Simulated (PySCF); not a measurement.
# BrGaH3N (SMILES [NH2][GaH][Br]): TD-SVWN5/def2-TZVP (max memory mb 1860, spin of roots singlet)

Aim: the vertical excitations of BrGaH3N. The job is set up through a Python script.

The results are computed with PySCF 2.14.0.

### Step 1. Starting point

BrGaH3N: 6 atoms, total charge 0, spin state singlet. As SMILES, `[NH2][GaH][Br]`. The shape is that of a PBE0-D4/def2-TZVP optimisation.

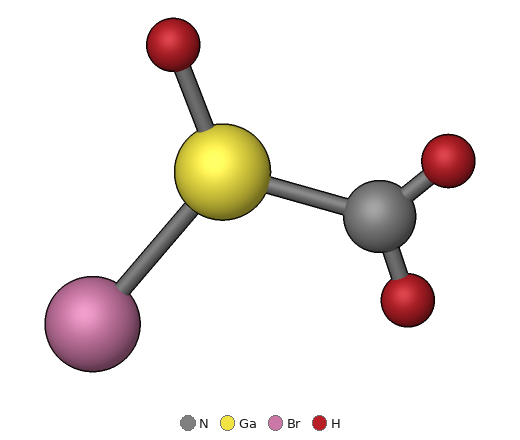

The structure, seen from a chosen angle (nitrogen grey, gallium yellow, bromine pink, hydrogen red).

### Step 2. The vertical excitations at TD-SVWN5/def2-TZVP (max memory mb 1860, spin of roots singlet)

calc.py reads:

```python
from pyscf import gto, dft, tdscf

mol = gto.Mole()
mol.atom = '''
N       -0.577800       0.217600      -0.823700
Ga       0.349600       0.051800       0.710300
Br       1.605200      -1.863400       0.833300
H       -1.177000       0.995300      -1.039700
H       -0.547200      -0.468200      -1.558400
H        0.347300       1.066900       1.878100
'''
mol.basis = 'def2-tzvp'
mol.spin = 0
mol.verbose = 4
mol.max_memory = 1860
mol.build()

myscf = dft.RKS(mol)
myscf.xc = 'svwn'
myscf.grids.level = 4
myscf.conv_tol = 1e-10
myscf.kernel()
if not myscf.converged:
    myscf = myscf.newton().run(myscf.mo_coeff, myscf.mo_occ)

e_tot = myscf.e_tot
print('Final energy', e_tot)

td = myscf.TDDFT()
td.nstates = 1
td.kernel()
td.analyze()
roots = td.e * 27.211386
osc = td.oscillator_strength()
print('state   eV      nm      f')
for i, (w, f) in enumerate(zip(roots, osc), 1):
    print('%3d %9.4f %8.1f %9.5f' % (i, w, 1239.842 / w, f))
```

Run with:

```
$ OMP_NUM_THREADS=1 python calc.py
```

The program printed:

```text
PySCF version 2.14.0

[... 80 lines left out ...]
converged SCF energy = -4548.64303654508
Final energy -4548.643036545077
[... 1 line left out ...]
******** <class 'pyscf.tdscf.rks.CasidaTDDFT'> for <class 'pyscf.dft.rks.RKS'> ********
nstates = 1 singlet
deg_eia_thresh = 1.000e-03
wfnsym = None
conv_tol = 1e-05
eigh lindep = 1e-12
eigh level_shift = 0
eigh max_cycle = 100

Excitation energies (eV)
[5.20987798]

** Singlet excitation energies and oscillator strengths **
      37 -> 39        0.70628

** Transition electric dipole moments (AU) **
state          X           Y           Z        Dip. S.      Osc.
  1        -0.0672     -0.0419      0.0359      0.0076      0.0010

** Transition velocity dipole moments (imaginary part, AU) **
state          X           Y           Z        Dip. S.      Osc.
  1        -0.0146     -0.0091      0.0078      0.0004      0.0012

** Transition magnetic dipole moments (imaginary part, AU) **
state          X           Y           Z
  1        -0.3403      0.3379     -0.2428
state   eV      nm      f
  1    5.2099    238.0   0.00096
```

Wall time 2.8 min (1 thread of Arm Neoverse V1, shared host); peak memory 0.72 GiB.

### Step 3. Outcome

At TD-SVWN5/def2-TZVP (max memory mb 1860, spin of roots singlet):

```
                                quantity           value
       ground-state or mean-field energy  -4548.64304 Eh
 dipole moment (SVWN5 Kohn–Sham density)          2.63 D
  HOMO energy (SVWN5 Kohn–Sham orbitals)        -6.54 eV
  LUMO energy (SVWN5 Kohn–Sham orbitals)        -1.82 eV
HOMO–LUMO gap (SVWN5 Kohn–Sham orbitals)         4.72 eV
        lowest singlet excitation energy         5.21 eV
```
